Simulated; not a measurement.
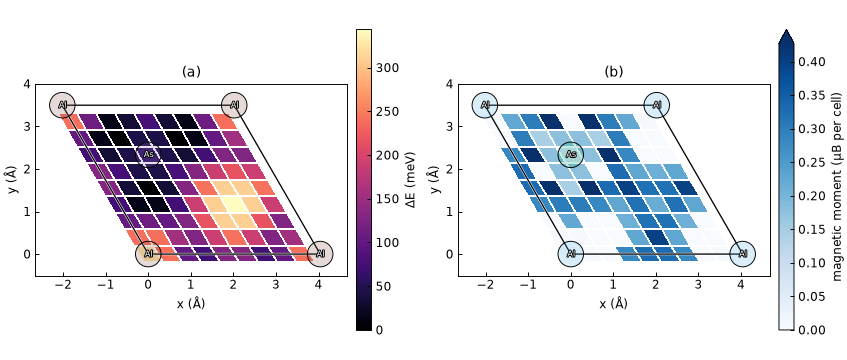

Cu on a two-dimensional sheet of AlAs of the honeycomb type (2 atoms of substrate and one adsorbate in a 1 × 1 cell). Cu is moved over the surface cell at a fixed height above a rigid substrate; the origin of the map has the adsorbate above Al1; the height is held at 2.20 Å. Places are given modulo a cell vector. The map is drawn in real space over the plane of the surface. The grid has 9 × 9 points; 19 points were computed and 62 follow by symmetry. All energies are given in meV relative to the lowest grid point. The magnetic moment jumps between some neighbouring points. With one adsorbate in each 1 × 1 cell, its nearest image is 4.0 Å away, so neighbouring adsorbates interact. At a fixed height the lowest place need not be the adsorption site. Theory: DFT PBE+D3(BJ), scalar-relativistic, plane waves, PAW. Settings: cutoff 420 eV, k-mesh 9×9×1, gaussian smearing 0.05 eV, spin-polarised.

Panel (a) is the energy and panel (b) the computed magnetic moment on the same grid.

In the figure: one coloured cell a grid point, labelled circles for the atoms of the top layer, the outline of one cell of the plane.

**How does the magnetic moment vary over the map, and what is it at the lowest grid point?**

It runs from 0.00 μB per cell at the top site over a surface Al atom, (0/9, 0/9) of the cell vectors to 0.43 μB per cell at (1/9, 4/9) of the cell vectors [nearest 1 Al at 2.73 Å and 1 As at 2.81 Å]. At the lowest grid point, (2/9, 4/9) of the cell vectors [nearest 1 Al at 2.69 Å and 1 As at 2.77 Å], it is 0.15 μB per cell.

| second ↓, first → | 0/9 | 1/9 | 2/9 | 3/9 | 4/9 | 5/9 | 6/9 | 7/9 | 8/9 |
| --- | --- | --- | --- | --- | --- | --- | --- | --- | --- |
| 8/9 | 0.01 | 0.22 | 0.30 | 0.43 | 0.00 | 0.43 | 0.30 | 0.22 | 0.01 |
| 7/9 | 0.00 | 0.30 | 0.15 | 0.18 | 0.18 | 0.15 | 0.30 | 0.00 | 0.00 |
| 6/9 | 0.28 | 0.43 | 0.18 | 0.07 | 0.18 | 0.43 | 0.28 | 0.00 | 0.00 |
| 5/9 | 0.33 | 0.00 | 0.18 | 0.18 | 0.00 | 0.33 | 0.23 | 0.21 | 0.23 |
| 4/9 | 0.33 | 0.43 | 0.15 | 0.43 | 0.33 | 0.40 | 0.32 | 0.32 | 0.40 |
| 3/9 | 0.28 | 0.30 | 0.30 | 0.28 | 0.23 | 0.32 | 0.22 | 0.32 | 0.23 |
| 2/9 | 0.00 | 0.22 | 0.00 | 0.00 | 0.21 | 0.32 | 0.32 | 0.21 | 0.00 |
| 1/9 | 0.01 | 0.01 | 0.00 | 0.00 | 0.23 | 0.40 | 0.23 | 0.00 | 0.00 |
| 0/9 | 0.00 | 0.01 | 0.00 | 0.28 | 0.33 | 0.33 | 0.28 | 0.00 | 0.01 |

PAW datasets: the set soft_1.

Cost: the run behind this (3 atoms in its input) took 39 min (wall time) on one thread of Arm Neoverse N1. The command was `dft run input.yaml --threads 1 --pin off --max-ram 3072MiB --backend cpu --events-out ev --progress --plain --runs-dir out`. The host was shared, and the program was a development build.
